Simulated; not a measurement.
# TlH4Pb: a trial structure relaxed, part 2 of 2

Where does TlH4Pb go from the start given, zircon type (I4_1/amd, No. 141)?

DFT PBE, scalar-relativistic, plane waves, PAW. Earlier steps stand in the parts before.

## Step 4: Relaxing cell and atoms

input.yaml

```yaml
crystal:
  lattice:
    - [-3.7629680944, 3.7629680944, 3.9608023287]
    - [3.7629680944, -3.7629680944, 3.9608023287]
    - [3.7629680944, 3.7629680944, -3.9608023287]
  atoms:
    - { symbol: Tl, position: [0.75, 0.25, 0.5] }
    - { symbol: Tl, position: [0.0, 0.0, 0.0] }
    - { symbol: H, position: [0.1435074306, 0.353786534, 0.7897208965] }
    - { symbol: H, position: [0.103786534, 0.8140656375, 0.7102791035] }
    - { symbol: H, position: [0.5640656375, 0.353786534, 0.2102791035] }
    - { symbol: H, position: [0.103786534, 0.3935074306, 0.2897208965] }
    - { symbol: H, position: [0.6064925694, 0.896213466, 0.7102791035] }
    - { symbol: H, position: [0.646213466, 0.8564925694, 0.2102791035] }
    - { symbol: H, position: [0.1859343625, 0.896213466, 0.2897208965] }
    - { symbol: H, position: [0.646213466, 0.4359343625, 0.7897208965] }
    - { symbol: Pb, position: [0.25, 0.75, 0.5] }
    - { symbol: Pb, position: [0.5, 0.5, 0.0] }
basis:
  ecutwfc: 420
kpoints:
  mp_grid: { grid: [8, 8, 8] }
hamiltonian:
  xc: pbe
scf:
  occupations: { method: gaussian, width: 0.1 }
output:
  forces: true
  stress: true
  eigenvalues: true
relax:
  adjacent_minimum: "off"
  f_tol: 0.01
  max_steps: 80
  cell: { stress_tol: 0.05 }
```

The run is started by

```bash
> dft run input.yaml --threads 1 --pin off --max-ram 2560MiB --backend cpu --events-out ev --progress --plain --runs-dir out
```

The log of the run:

```text
Warning: RAYON_NUM_THREADS=1 ignored (pool sized by the plan → 1); use --threads N
Engine: dft, aarch64-unknown-linux-gnu
Pseudopotentials: kind: paw
Pseudopotential: Tl, paw, valence charge 13, recommended cutoff 420 eV (normal), Tl.paw
Pseudopotential: H, paw, valence charge 1, recommended cutoff 420 eV (normal), H.paw
Pseudopotential: Pb, paw, valence charge 14, recommended cutoff 420 eV (normal), Pb.paw
Functional definition: PBE
  parameter kappa = 0.804
  parameter beta = 0.06672455060314922
  exchange = pbe_x(kappa = kappa, mu = beta*pi^2/3)
  correlation = pbe_c(beta = beta)
Crystal: 12 atoms, lattice volume = 224.339 Å³
Basis set: ecut = 420 eV, 4389 PW (Γ), exchange–correlation on 90×90×90 points (8 copies of the dense FFT grid, shifted against one another)
Bands: 43, of which v1, the nominal top of the filled ones, is band 31 counted from 1 (30 counted from 0)
Symmetry: 16 space group operations
Space group: I41/amd (ITA 141), of the structure as read, at distance tolerance 6.1e-5 Å
k-points: 59 of 512
Non-local potential: Tl, projectors of the file, l = 0: 2, l = 1: 2, l = 2: 2, l = 3: 1
Non-local potential: H, projectors of the file, l = 0: 2, l = 1: 1
Non-local potential: Pb, projectors of the file, l = 0: 2, l = 1: 2, l = 2: 2, l = 3: 2
PAW form: soft (Blöchl's): semilocal exchange-correlation on the pseudo side does not see the compensation charge
PAW one-centre angular grid: Tl, 590 points (default); XC on 64 Gauss nodes
PAW one-centre angular grid: H, 110 points (default); XC on 64 Gauss nodes
PAW one-centre angular grid: Pb, 590 points (default); XC on 64 Gauss nodes
Initial density: superposition of atomic densities (neutral atoms: chi_scale 0, normalization atom), corrected by the library's trained network
Initial wavefunctions: pseudopotential atomic-orbital guess
Functional: x = pbe(κ = 0.804, μ = 0.2195149727645171), c = pbe(β = 0.06672455060314922)
SCF iter   1: F=—  HF=-46822.231735 eV  |F-HF|=—  |Δ(HF+E_count)|=         —  Δρ=2.36e-3  dr2=3.28e-2  ethr=1.77e-3  ⟨swp⟩=7.7  Hψ=12916  notcnv=0  defer=49
preconditioner: auto → LDOS  [metal: Δε(μ)=0.028 eV  Ē_g=14.337 eV  σ=0.100 eV  W_gap=0.16  n_scr=42 (ndim 8)  ℏωp=19.5 eV  f_vac=0.061  D(μ)=2.88/eV (n_scr^D=12)  β→1.0]
SCF iter   2: F=—  HF=-46822.225886 eV  |F-HF|=—  |Δ(HF+E_count)|=   5.85e-3  Δρ=8.04e-4  dr2=3.04e-3  ethr=5.29e-5  ⟨swp⟩=2.6  Hψ=4362  notcnv=0  defer=66
SCF iter   3: F=—  HF=-46822.225424 eV  |F-HF|=—  |Δ(HF+E_count)|=   4.62e-4  Δρ=6.43e-4  dr2=7.52e-4  ethr=4.90e-6  ⟨swp⟩=2.0  Hψ=3534  notcnv=0  defer=66
SCF iter   4: F=—  HF=-46822.225120 eV  |F-HF|=—  |Δ(HF+E_count)|=   3.04e-4  Δρ=1.16e-4  dr2=3.39e-5  ethr=1.21e-6  ⟨swp⟩=2.0  Hψ=3464  notcnv=0  defer=66
SCF iter   5: F=—  HF=-46822.225092 eV  |F-HF|=—  |Δ(HF+E_count)|=   2.76e-5  Δρ=1.79e-5  dr2=9.16e-7  ethr=5.46e-8  ⟨swp⟩=2.0  Hψ=3532  notcnv=0  defer=66
SCF iter   6: F=-46822.225092 eV  HF=-46822.225092 eV  |F-HF|=1.08e-8  |Δ(HF+E_count)|=   2.01e-8  Δρ=2.93e-6  dr2=2.44e-8  ethr=1.61e-10  ⟨swp⟩=13.0  Hψ=14072  notcnv=0
SCF 1 converged in 6 iterations: F = -46822.225092 eV  dr2 = 2.44e-8
relax step   1: F+E_penalty+E_count = -46822.22509243 eV  Δ(F+E_penalty+E_count) = +0.000e0 eV  max|allowed force component| = 6.102e-3 eV/Å  Δτ_max = 0.0000 Å  P = -0.022 GPa  Ω = 224.339 Å³  (6 SCF iters, dr2 threshold 1.00e-7 eV, accepted)
Crystal: 12 atoms, lattice volume = 224.641 Å³
Basis set: ecut = 420 eV, 4397 PW (Γ), exchange–correlation on 90×90×90 points (8 copies of the dense FFT grid, shifted against one another)
Initial density: handed on by an earlier stage of this run
Initial wavefunctions: those handed on with the density
iter 1 solved again at ethr=2.62e-6 eV; its pass at ethr=3.10e-3 eV (dr2=1.62e-3 eV) is discarded
SCF iter   1: F=—  HF=-46822.228591 eV  |F-HF|=—  |Δ(HF+E_count)|=         —  Δρ=9.42e-4  dr2=1.81e-3  ethr=2.62e-6  ⟨swp⟩=2.5  Hψ=14056  notcnv=0
preconditioner: auto → LDOS  [metal: Δε(μ)=0.055 eV  Ē_g=14.362 eV  σ=0.100 eV  W_gap=0.30  n_scr=42 (ndim 8)  ℏωp=19.5 eV  f_vac=0.055  D(μ)=2.93/eV (n_scr^D=12)  β→1.0]
SCF iter   2: F=—  HF=-46822.228172 eV  |F-HF|=—  |Δ(HF+E_count)|=   4.19e-4  Δρ=1.26e-4  dr2=2.79e-5  ethr=2.62e-6  ⟨swp⟩=2.0  Hψ=3088  notcnv=0
SCF iter   3: F=—  HF=-46822.228174 eV  |F-HF|=—  |Δ(HF+E_count)|=   2.44e-6  Δρ=3.68e-5  dr2=2.85e-6  ethr=4.50e-8  ⟨swp⟩=2.1  Hψ=4140  notcnv=0
SCF iter   4: F=—  HF=-46822.228175 eV  |F-HF|=—  |Δ(HF+E_count)|=   8.11e-7  Δρ=1.99e-5  dr2=8.02e-7  ethr=4.60e-9  ⟨swp⟩=2.0  Hψ=4364  notcnv=0
SCF iter   5: F=-46822.228175 eV  HF=-46822.228175 eV  |F-HF|=5.76e-9  |Δ(HF+E_count)|=   2.92e-7  Δρ=2.90e-6  dr2=1.84e-8  ethr=1.31e-10  ⟨swp⟩=6.3  Hψ=12641  notcnv=0
SCF 2 converged in 5 iterations: F = -46822.228175 eV  dr2 = 1.84e-8
relax step   2: F+E_penalty+E_count = -46822.22817494 eV  Δ(F+E_penalty+E_count) = -3.083e-3 eV  max|allowed force component| = 1.687e-3 eV/Å  Δτ_max = 0.0174 Å  P = +0.013 GPa  Ω = 224.641 Å³  energy of the carried Pulay correction = -1.739e-4 eV  (5 SCF iters, dr2 threshold 8.09e-8 eV, accepted)
Crystal: 12 atoms, lattice volume = 226.124 Å³
Basis set: ecut = 420 eV, 4445 PW (Γ), exchange–correlation on 90×90×90 points (8 copies of the dense FFT grid, shifted against one another)
iter 1 solved again at ethr=9.14e-6 eV; its pass at ethr=3.10e-3 eV (dr2=5.66e-3 eV) is discarded
SCF iter   1: F=—  HF=-46822.233768 eV  |F-HF|=—  |Δ(HF+E_count)|=         —  Δρ=1.67e-3  dr2=5.75e-3  ethr=9.14e-6  ⟨swp⟩=2.6  Hψ=17081  notcnv=0
preconditioner: auto → LDOS  [metal: Δε(μ)=0.033 eV  Ē_g=14.362 eV  σ=0.100 eV  W_gap=0.18  n_scr=42 (ndim 8)  ℏωp=19.4 eV  f_vac=0.048  D(μ)=2.83/eV (n_scr^D=12)  β→1.0]
SCF iter   2: F=—  HF=-46822.232892 eV  |F-HF|=—  |Δ(HF+E_count)|=   8.76e-4  Δρ=2.36e-4  dr2=1.07e-4  ethr=9.14e-6  ⟨swp⟩=2.0  Hψ=2880  notcnv=0
SCF iter   3: F=—  HF=-46822.232969 eV  |F-HF|=—  |Δ(HF+E_count)|=   7.69e-5  Δρ=8.20e-5  dr2=1.56e-5  ethr=1.73e-7  ⟨swp⟩=2.0  Hψ=3780  notcnv=0
SCF iter   4: F=—  HF=-46822.232946 eV  |F-HF|=—  |Δ(HF+E_count)|=   2.23e-5  Δρ=4.74e-5  dr2=4.69e-6  ethr=2.52e-8  ⟨swp⟩=2.0  Hψ=3780  notcnv=0
SCF iter   5: F=-46822.232945 eV  HF=-46822.232945 eV  |F-HF|=3.46e-8  |Δ(HF+E_count)|=   1.70e-6  Δρ=4.78e-6  dr2=6.03e-8  ethr=1.46e-10  ⟨swp⟩=6.6  Hψ=13585  notcnv=0
SCF 3 converged in 5 iterations: F = -46822.232945 eV  dr2 = 6.03e-8
relax step   3: F+E_penalty+E_count = -46822.23294480 eV  Δ(F+E_penalty+E_count) = -4.770e-3 eV  max|allowed force component| = 5.655e-3 eV/Å  Δτ_max = 0.0276 Å  P = +0.009 GPa  Ω = 226.124 Å³  energy of the carried Pulay correction = -9.888e-4 eV  (5 SCF iters, dr2 threshold 9.07e-8 eV, accepted)
[... 13 lines left out ...]
relax step   4: F+E_penalty+E_count = -46822.23377274 eV  Δ(F+E_penalty+E_count) = -8.279e-4 eV  max|allowed force component| = 1.582e-3 eV/Å  Δτ_max = 0.0300 Å  P = -0.008 GPa  Ω = 227.379 Å³  energy of the carried Pulay correction = -1.651e-3 eV  (8 SCF iters, accepted)
[... 12 lines left out ...]
relax step   5: F+E_penalty+E_count = -46822.23389411 eV  Δ(F+E_penalty+E_count) = -1.214e-4 eV  max|allowed force component| = 2.241e-3 eV/Å  Δτ_max = 0.0157 Å  P = +0.006 GPa  Ω = 227.726 Å³  energy of the carried Pulay correction = -1.849e-3 eV  (7 SCF iters, accepted)
[... 12 lines left out ...]
relax step   6: F+E_penalty+E_count = -46822.23381346 eV  Δ(F+E_penalty+E_count) = +8.065e-5 eV  max|allowed force component| = 4.140e-4 eV/Å  Δτ_max = 0.0101 Å  P = -0.007 GPa  Ω = 228.040 Å³  energy of the carried Pulay correction = -2.022e-3 eV  (7 SCF iters, accepted)
Initial wavefunctions: pseudopotential atomic-orbital guess (no wavefunctions were taken with the density)
iter 1 solved again at ethr=1.55e-7 eV; its pass at ethr=3.10e-3 eV (dr2=9.60e-5 eV) is discarded
SCF iter   1: F=—  HF=-46822.235878 eV  |F-HF|=—  |Δ(HF+E_count)|=         —  Δρ=2.07e-4  dr2=6.38e-6  ethr=1.55e-7  ⟨swp⟩=3.8  Hψ=20316  notcnv=0
preconditioner: auto → LDOS  [metal: Δε(μ)=0.003 eV  Ē_g=14.362 eV  σ=0.100 eV  W_gap=0.02  n_scr=42 (ndim 8)  ℏωp=19.4 eV  f_vac=0.041  D(μ)=2.91/eV (n_scr^D=14)  β→1.0]
SCF iter   2: F=—  HF=-46822.237557 eV  |F-HF|=—  |Δ(HF+E_count)|=   1.68e-3  Δρ=9.09e-6  dr2=9.51e-8  ethr=1.03e-8  ⟨swp⟩=2.0  Hψ=3825  notcnv=0
SCF iter   3: F=—  HF=-46822.237530 eV  |F-HF|=—  |Δ(HF+E_count)|=   2.69e-5  Δρ=4.14e-6  dr2=3.72e-8  ethr=1.53e-10  ⟨swp⟩=2.0  Hψ=4381  notcnv=0
SCF iter   4: F=—  HF=-46822.237530 eV  |F-HF|=—  |Δ(HF+E_count)|=   1.35e-8  Δρ=1.21e-6  dr2=2.94e-9  ethr=6.00e-11  ⟨swp⟩=2.0  Hψ=3377  notcnv=0
SCF iter   5: F=—  HF=-46822.237530 eV  |F-HF|=—  |Δ(HF+E_count)|=  8.00e-11  Δρ=3.61e-7  dr2=2.84e-10  ethr=4.74e-12  ⟨swp⟩=2.4  Hψ=4299  notcnv=0
SCF iter   6: F=-46822.237530 eV  HF=-46822.237530 eV  |F-HF|=2.18e-11  |Δ(HF+E_count)|=  7.28e-11  Δρ=7.21e-8  dr2=1.20e-11  ethr=1.00e-12  ⟨swp⟩=6.9  Hψ=9712  notcnv=0
SCF 7 converged in 6 iterations: F = -46822.237530 eV  dr2 = 1.20e-11
relax step   7: F+E_penalty+E_count = -46822.23753042 eV  Δ(F+E_penalty+E_count) = -3.717e-3 eV  max|allowed force component| = 5.304e-4 eV/Å  Δτ_max = 0.0000 Å  P = -0.001 GPa  Ω = 228.040 Å³  stress off target by 3.28e-2 GPa  SCF on the basis re-selected at this cell (its energy is not comparable with the rows above)  (6 SCF iters)
basis re-selected at this cell: Δ(F+E_penalty+E_count) = -3.717e-3 eV, ΔP = +0.006 GPa vs the last step (what re-selecting the basis moved, of the pressure what is left beyond the Pulay correction that the steps carried, after the strain that the cell walked since its last selection, with what the two solves' SCF thresholds leave and, on support functions, any second-order correction that the steps lacked; it is no measure of the basis error at this ecutwfc). This SCF's stress stands 3.28e-2 GPa from its target on what of the cell is left free (relax.cell.stress_tol is 5.00e-2 GPa) and its largest allowed force component is 5.30e-4 eV/Å (relax.f_tol is 1.00e-2 eV/Å): within both
SCF converged after 6 iterations
Free energy (F): -46822.237530 eV
Harris-Foulkes:  -46822.237530 eV  (|F-HF|=2.18e-11)
Internal energy: -46822.222979 eV  (E = F + TS)
E sigma→0 (E₀):  -46822.230255 eV
Entropy (-TS):   -0.014552 eV (-1.213 meV/atom)
Fermi energy:    4.665203 eV
--- Per-component energies (eV) ---
  E_band       = -401.062464
  E_kinetic    = 1345.672194
  E_local      = -5339.998184  (includes V_loc(G=0)·N_el)
  E_nonlocal   = 1345.369398
  E_hartree    = 2053.164597
  E_xc         = -968.236192
  E_vxc        = -633.116005  (∫ρ·V_xc dr)
  E_paw        = -41146.509665  (= ΣΔE_a)
  E_vpaw       = -1225.310999  (= ΣTr[D̂ρ^β])
  E_aug_tail   = -0.008329  (compensation charges beyond the density's cutoff)
  E_ewald      = -4111.676799
  E_smearing   = -0.014552  (= −TS)
  E_closure    = -0.000000  (closes the sum)
  Σ components = -46822.237530   (vs F -46822.237530, Δ=0.00e0)
--- Forces (eV/Å), atoms counted from 1 ---
  atom   1  Tl     0.00000000     0.00000000     0.00000000
  atom   2  Tl    -0.00000000     0.00000000    -0.00000000
  atom   3  H     -0.00000000     0.00053045     0.00021777
  atom   4  H     -0.00053045    -0.00000000     0.00021777
  atom   5  H      0.00000000    -0.00053045     0.00021777
  atom   6  H      0.00053045     0.00000000     0.00021777
  atom   7  H      0.00000000    -0.00053045    -0.00021777
  atom   8  H     -0.00053045     0.00000000    -0.00021777
  atom   9  H      0.00000000     0.00053045    -0.00021777
  atom  10  H      0.00053045     0.00000000    -0.00021777
  atom  11  Pb     0.00000000    -0.00000000     0.00000000
  atom  12  Pb    -0.00000000     0.00000000    -0.00000000
  max |Σ_I F_I| component: 7.04e-18 eV/Å
--- Stress (GPa, compression-positive) ---
       -0.018336      -0.000000      -0.000000
       -0.000000      -0.018336       0.000000
       -0.000000       0.000000       0.032837
  P = ⅓ Tr σ = -0.0013 GPa (-0.013 kbar)
--- Band table (eV; the first three rows and the last of 59) ---
  k-point 0: bands = ["-12.6874", "-12.6780", "-12.6780", "-12.6655", "-12.6655", "-12.6612", "-12.5848", "-12.5797", "-12.5680", "-12.5680", "-6.9999", "-6.9744", "-6.9744", "-6.9725", "-6.9514", "-6.9514", "-6.9385", "-6.9302", "-6.8972", "-6.8554", "-5.7316", "-4.6283", "-1.6985", "-0.8991", "0.1870", "0.2820", "0.2820", "0.4391", "0.4391", "1.1088", "4.5526", "4.6998", "4.6998", "7.3039", "7.4999", "7.8261", "7.8261", "7.9421", "8.8532", "9.3255", "9.7953", "10.4029", "10.4029"]
  k-point 1: bands = ["-12.6879", "-12.6793", "-12.6777", "-12.6662", "-12.6645", "-12.6604", "-12.5841", "-12.5791", "-12.5686", "-12.5684", "-7.0010", "-6.9854", "-6.9775", "-6.9616", "-6.9576", "-6.9483", "-6.9363", "-6.9294", "-6.8954", "-6.8568", "-5.6767", "-4.6463", "-1.8302", "-1.2284", "0.1281", "0.3132", "0.3439", "0.6621", "0.7008", "1.1874", "4.7266", "4.7328", "4.9181", "6.4908", "7.2156", "7.4274", "8.0508", "8.4789", "8.6631", "9.7861", "9.8772", "10.0290", "10.5819"]
  k-point 2: bands = ["-12.6886", "-12.6822", "-12.6767", "-12.6679", "-12.6622", "-12.6588", "-12.5822", "-12.5777", "-12.5704", "-12.5695", "-7.0026", "-6.9950", "-6.9848", "-6.9717", "-6.9509", "-6.9410", "-6.9319", "-6.9291", "-6.8904", "-6.8608", "-5.5217", "-4.7100", "-2.0805", "-1.7403", "-0.0024", "0.0915", "0.5178", "1.2678", "1.3280", "1.3471", "4.6879", "5.2224", "5.3734", "5.5230", "6.9140", "7.1257", "7.7996", "8.3531", "9.1250", "9.1275", "9.8599", "10.1621", "11.0195"]
  k-point 58: bands = ["-12.6804", "-12.6804", "-12.6749", "-12.6749", "-12.6625", "-12.6625", "-12.5763", "-12.5763", "-12.5739", "-12.5739", "-7.0125", "-7.0125", "-6.9785", "-6.9785", "-6.9450", "-6.9450", "-6.9433", "-6.9433", "-6.8758", "-6.8758", "-4.9462", "-4.9462", "-2.3586", "-2.3586", "-0.3600", "-0.3600", "0.9099", "0.9099", "2.2225", "2.2225", "4.8936", "4.8936", "6.0719", "6.0719", "8.0412", "8.0412", "8.3148", "8.3148", "8.3987", "8.3987", "9.6563", "9.6563", "9.8172"]
--- Relaxed structure (6 steps of the walk, 6 accepted, 1 SCFs on fresh bases) ---
  F+E_penalty+E_count = -46822.23753042 eV   max|allowed force component| = 5.304e-4 eV/Å   (the final SCF, on the basis selected at the relaxed cell)
  cell:  # Å, volume = 228.0399 Å³
    - [-3.673500725398136, 3.673500725398136, 4.224648870731011]
    - [3.673500725398136, -3.673500725398136, 4.224648870731011]
    - [3.673500725398136, 3.673500725398136, -4.224648870731011]
  atoms:
    - { symbol: Tl, position: [0.75, 0.24999999999999997, 0.49999999999999994] }
    - { symbol: Tl, position: [-5.7664777819148415e-21, -1.537061778777003e-20, 1.2485382007611659e-19] }
    - { symbol: H, position: [0.14901230334890753, 0.36517265796757675, 0.7838396453813306] }
    - { symbol: H, position: [0.11517265796757692, 0.831333012586246, 0.7161603546186691] }
    - { symbol: H, position: [0.5813330125862464, 0.36517265796757686, 0.21616035461866936] }
    - { symbol: H, position: [0.11517265796757686, 0.3990123033489076, 0.2838396453813306] }
    - { symbol: H, position: [0.6009876966510924, 0.884827342032423, 0.7161603546186692] }
    - { symbol: H, position: [0.6348273420324231, 0.8509876966510924, 0.21616035461866936] }
    - { symbol: H, position: [0.16866698741375374, 0.884827342032423, 0.28383964538133055] }
    - { symbol: H, position: [0.634827342032423, 0.41866698741375374, 0.7838396453813306] }
    - { symbol: Pb, position: [0.24999999999999997, 0.75, 0.49999999999999994] }
    - { symbol: Pb, position: [0.5, 0.5, 1.2485382007611712e-19] }
```

It took 3.5 min on 1 thread of Arm Neoverse V2, shared host; peak memory 0.68 GiB.

Relaxation path:

```csv
step,E - E(step 1) (eV/cell),largest force component (eV/Å),pressure (GPa),volume (Å³)
1,0.0000,0.0061,-0.02,224.34
2,-0.0031,0.0017,0.01,224.64
3,-0.0079,0.0057,0.01,226.12
4,-0.0087,0.0016,-0.01,227.38
5,-0.0088,0.0022,0.01,227.73
6,-0.0087,0.0004,-0.01,228.04
7,-0.0124,0.0005,0.00,228.04
```

Step 1 is the start. Step 7 repeats the geometry before it on a plane-wave basis chosen anew for that cell, so its energy need not be comparable with the rows above.

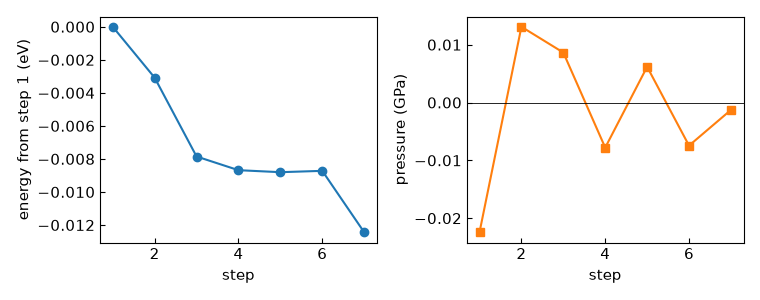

Energy and pressure along the relaxation.

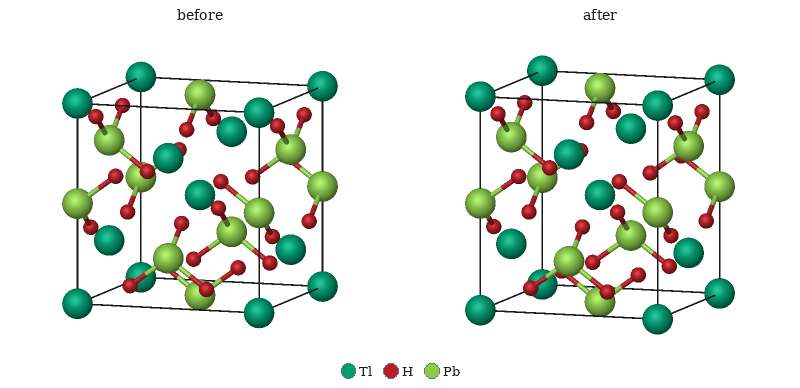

The structure before (left) and after (right) the relaxation, drawn at the same scale.

Lengths and angles in the start's conventional setting:

|  | before | after | change |
| --- | --- | --- | --- |
| a (Å) | 7.526 | 7.347 | -2.4 % |
| b (Å) | 7.526 | 7.347 | -2.4 % |
| c (Å) | 7.922 | 8.449 | +6.7 % |
| volume (Å³/atom) | 18.69 | 19.00 | +1.6 % |
| shortest distance (Å) | 1.961 | 1.954 | -0.3 % |
| space group (0.01 Å) | I4_1/amd | I4_1/amd | same |

Forces and stress were held to the start's 16 operations: a distortion of lower symmetry was not tested.

## Step 5: Changing settings: dr2_threshold 1.0e-06

input.yaml

```yaml
crystal:
  lattice:
    - [-3.6735007254, 3.6735007254, 4.2246488707]
    - [3.6735007254, -3.6735007254, 4.2246488707]
    - [3.6735007254, 3.6735007254, -4.2246488707]
  atoms:
    - { symbol: Tl, position: [0.75, 0.25, 0.5] }
    - { symbol: Tl, position: [0.0, 0.0, 0.0] }
    - { symbol: H, position: [0.1490123033, 0.365172658, 0.7838396454] }
    - { symbol: H, position: [0.115172658, 0.8313330126, 0.7161603546] }
    - { symbol: H, position: [0.5813330126, 0.365172658, 0.2161603546] }
    - { symbol: H, position: [0.115172658, 0.3990123033, 0.2838396454] }
    - { symbol: H, position: [0.6009876967, 0.884827342, 0.7161603546] }
    - { symbol: H, position: [0.634827342, 0.8509876967, 0.2161603546] }
    - { symbol: H, position: [0.1686669874, 0.884827342, 0.2838396454] }
    - { symbol: H, position: [0.634827342, 0.4186669874, 0.7838396454] }
    - { symbol: Pb, position: [0.25, 0.75, 0.5] }
    - { symbol: Pb, position: [0.5, 0.5, 0.0] }
basis:
  ecutwfc: 420
kpoints:
  mp_grid: { grid: [8, 8, 8] }
hamiltonian:
  xc: pbe
scf:
  occupations: { method: gaussian, width: 0.1 }
  convergence: { dr2_threshold: 1.0e-06 }
output:
  forces: true
  eigenvalues: true
  stress: true
```

The run is started by

```bash
> dft run input.yaml --threads 1 --pin off --max-ram 2560MiB --backend cpu --events-out ev --progress --plain --runs-dir out
```

The log of the run (excerpt; [...] marks lines left out):

```text
Warning: scf.convergence.dr2_threshold = 1e-6 eV is looser than this run's default, which is 1e-7 eV or tighter. The error in the forces grows as the threshold's square root, so leave the key out unless less accurate forces are enough
Warning: output.stress: scf.convergence.dr2_threshold = 1e-6 eV is looser than the 1.2e-9 eV advised for a printed stress (1e-10 eV for each atom of the cell: 12). What an SCF threshold leaves in a stress goes as its square root, and in the free energy as the threshold itself, and one [...]
Warning: RAYON_NUM_THREADS=1 ignored (pool sized by the plan → 1); use --threads N
[...]
[... 1 set-up line as earlier in the session ...]
[...]
Fermi energy:    4.665195 eV
[...]
--- Forces (eV/Å), atoms counted from 1 ---
  atom   1  Tl     0.00000000    -0.00000000     0.00000000
  atom   2  Tl    -0.00000000     0.00000000    -0.00000000
  atom   3  H     -0.00000000     0.00052245     0.00020757
  atom   4  H     -0.00052245     0.00000000     0.00020757
  atom   5  H      0.00000000    -0.00052245     0.00020757
  atom   6  H      0.00052245     0.00000000     0.00020757
  atom   7  H      0.00000000    -0.00052245    -0.00020757
  atom   8  H     -0.00052245    -0.00000000    -0.00020757
[...]
--- Stress (GPa, compression-positive) ---
       -0.018355      -0.000000      -0.000000
       -0.000000      -0.018355       0.000000
       -0.000000       0.000000       0.032820
  P = ⅓ Tr σ = -0.0013 GPa (-0.013 kbar)
--- Band table (eV; the first three rows and the last of 59) ---
[...]
```

Run time: 29 s. Hardware: 1 thread of Arm Neoverse V2, shared host; peak memory 0.66 GiB.

```
    run     ending  energy change  pressure (GPa)  gap (eV)  force (eV/Å)  cycles     time
 step 4  converged              0             0.0      0.00          0.00       -  3.5 min
variant  converged   0.0 meV/atom             0.0      0.00          0.00       6     29 s
```

The changed convergence setting doesn't alter the result here (within 0.5 meV/atom).

## Step 6: Results

This closing draws on all 2 parts. Changes of volume or cell count from the first structure of part 1.

Formation energies count from the elements, computed with the same settings in runs not shown here.

```
                          quantity                                                                      value
               cell (conventional)  a = 7.347 Å, b = 7.347 Å, c = 8.449 Å, α = 90.00°, β = 90.00°, γ = 90.00°
                       space group                                                         I4_1/amd (No. 141)
                            volume                                                              19.00 Å³/atom
                   gap on the mesh                                                               none (metal)
formation energy from the elements                                                             +0.490 eV/atom
```

The space group stayed I4_1/amd, and from the first guess the volume went from 15.97 to 19.00 Å³/atom. The formation energy of +0.49 eV/atom is positive, so the elements lie lower than this structure; another structure of the compound can lie lower. The runs treat Pb, Tl without spin-orbit coupling.
